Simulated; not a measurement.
# SiPbS3 (model cell, started as cubic perovskite with Si in the octahedra), mode at q = (0.25, -0.5, -0.5) of 196.0i cm⁻¹, pattern of space group no. 140: energy from the parent against largest atomic shift, fitted and tested on a withheld row

System: SiPbS3 (model cell, started as cubic perovskite with Si in the octahedra), mode at q = (0.25, -0.5, -0.5) of 196.0i cm⁻¹, pattern of space group no. 140, 4 Pb, 4 Si and 12 S in the cell. Cell as run: a = 6.477, b = 6.477, c = 10.241 Å, angles 71.6, 71.6, 90.0°, 20 atoms. From the study “What SiPbS3 (model cell, started as cubic perovskite with Si in the octahedra) distorts into”.

Method: DFT PBEsol, scalar-relativistic, plane waves, PAW; PAW set soft_1. Settings shared by all rows: cutoff 420 eV, Methfessel-Paxton occupations, smearing width 0.2 eV. Each path keeps the symmetry of its pattern, so a lower phase may lie along a pattern not tried. Spin-orbit coupling is left out, which can matter for the heavy elements here. A phonon run warned that its eigensolver left some bands unconverged in a pass. The starting cell was built on a prototype and not taken from a measurement, so the phase need not exist.

The table, with one value held back:

```csv
largest atomic shift (Å),energy from the parent (meV/atom)
0,0.00
0.04,-1.25
0.08,-4.88
0.14,-13.56
0.22,?
0.32,-45.71
0.45,-57.98
0.6,-43.01
```

Q: Choose a law, fit it, and give the withheld energy from the parent (largest atomic shift = 0.22 Å).

**Law.** Measured from the parent, where it is zero, the energy is expanded in even powers of the amplitude, as for a mode whose two signs are alike. In symbols, E = c2 u² + c4 u⁴ + c6 u⁶, with energy from the parent in meV/atom.

**Fit.** Least squares on 6 rows gives c2 = -675.583, c4 = 2422.52 and c6 = -2438.89.

```csv
largest atomic shift (Å),computed,fit,computed − fit
0.04,-1.25,-1.075,-0.175
0.08,-4.88,-4.225,-0.655
0.14,-13.56,-12.329,-1.231
0.32,-45.71,-46.396,0.686
0.45,-57.98,-57.719,-0.261
0.6,-43.01,-43.040,0.030
```

The quadratic term is negative, so the parent is unstable along this mode; the fit's minimum lies at u = 0.447 Å, 57.7 meV/atom down.

**Prediction.** At largest atomic shift = 0.22 Å the law predicts -27.300 meV/atom. The computed value is -28.00 meV/atom, 0.700 below the prediction (2.6 % of it). The row lies between fitted rows, so this is an interpolation. The miss is about equal to the rms residual of the fit, 0.647.

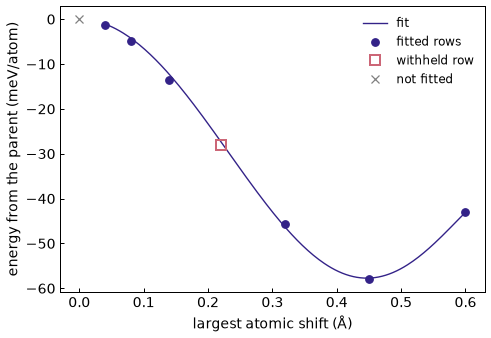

The rows, the fitted law and the withheld row.

Measured cost of this study's runs, whether or not they are used above (PBEsol, SiPbS3, cutoff 420 eV), all on 8 threads of Arm Neoverse V2, shared host:

| run | atoms | k-mesh | q-mesh | runs | wall time |
| --- | --- | --- | --- | --- | --- |
| SCF | 5 | 4×4×4 | – | 1 | 0.46 s |
| cell relaxation | 5 | 4×4×4 | – | 1 | 1.7 s |
| cell relaxation | 5 | 8×8×8 | – | 2 | 2.3 to 3 s each |
| DFPT phonons | 5 | 8×8×8 | – | 1 | 17 s |
| DFPT phonons | 5 | 8×8×8 | 4×4×4 | 1 | 6.2 min |
| SCF | 10 | 8×6×6 | – | 8 | 3.3 to 3.5 s each |
| cell relaxation | 10 | 8×6×6 | – | 1 | 35 s |
| cell relaxation | 10 | 6×6×6 | – | 1 | 10 s |
| DFPT phonons | 10 | 6×6×6 | – | 1 | 2.8 min |
| SCF | 20 | 6×6×6 | – | 8 | 8.6 to 12 s each |

[Logs are printed without paths, hosts, clocks, repeated set-up lines and the standing remarks that a program may print on its own settings, such as how far it seeks lower states.]

[Hosts, paths, dates, database ids (printed as entryN), source tags and the programs' standing remarks are cut or masked in the printed files.]
